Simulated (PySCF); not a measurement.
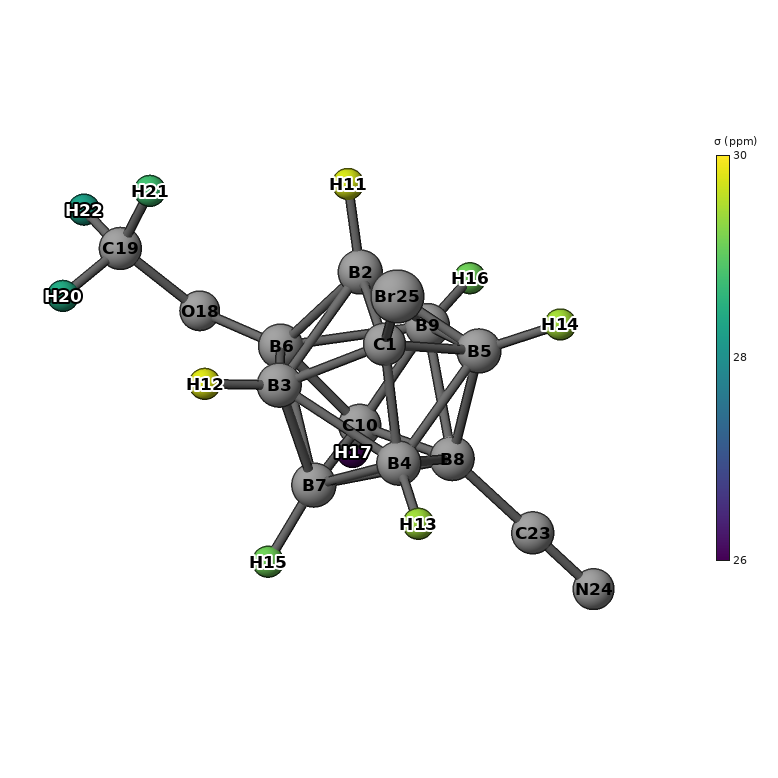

Atoms are coloured by their isotropic NMR shieldings (H only, the others grey). Computed geometry: GFN2-xTB optimisation. No frequency run is at hand to confirm it as a minimum. Properties computed with GIAO WP04/pcSseg-1 NMR shielding, non-relativistic, gas phase (PySCF 2.14.0).

List the isotropic NMR shieldings of the H atoms.

```
atom  σ (ppm)
 H11    29.73
 H12    29.77
 H13    29.41
 H14    29.45
 H15    29.11
 H16    29.12
 H17    26.09
 H20    28.43
 H21    28.78
 H22    28.28
```

The geometry is semi-empirical. Around B, Br such bond lengths and angles can be off by a tenth of an ångström or more and by several degrees, and values that hang on the shape move with them.

The WP04/pcSseg-1 NMR shielding run behind this (25 atoms in its input) took 1.7 min of wall time on one thread of Arm Neoverse N1, with a peak memory of 0.83 GiB. The host was shared with other jobs.
